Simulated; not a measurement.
# Into the molecule: oligosilane with two units, thiolate ends, between Au electrodes

The density of states of oligosilane with two units, thiolate ends, between Au electrodes, layer by layer along the current (PBE). Dotted lines bound the molecule, the dashed one is the Fermi level; the scale's end colour stands for higher values too. Spin–orbit coupling is left out.

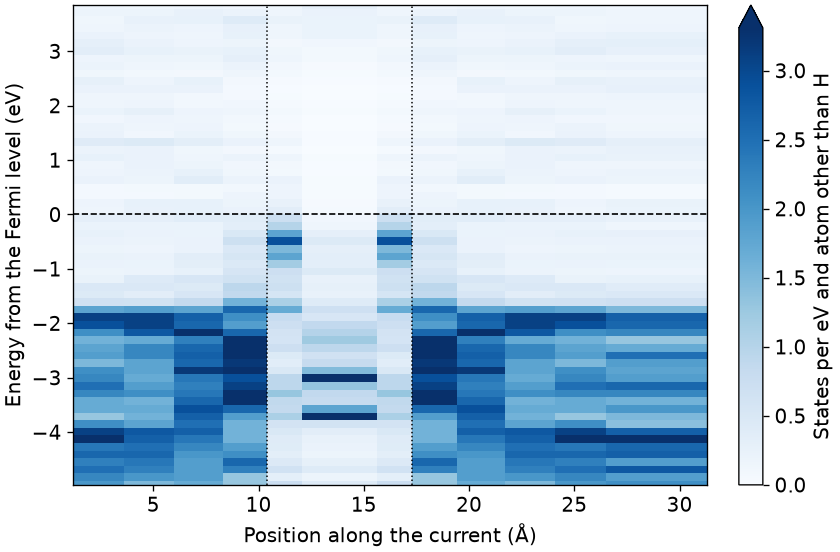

Within 0.15 eV of the Fermi level the electrodes' full layers have about 0.26 states per eV and atom. In the molecule's layers it is about 0.54 (S) and about 0.091 (Si), counted for each atom other than hydrogen. How many electrons get through, the map alone doesn't tell. Semilocal functionals put a molecule's levels too close to the Fermi level, which as a rule makes such junctions conduct too well.

Unless a measurement is named, the values are calculated.

Cost of the run (SCF, transmission and DOS, PBE, SiH2Au37S, 82 atoms, k-mesh 4×4×1, cutoff 420 eV): 2.8 min of wall time on 1 × NVIDIA GB200 (shared by up to 2 runs) with 16 threads of Arm Neoverse V2, shared host.
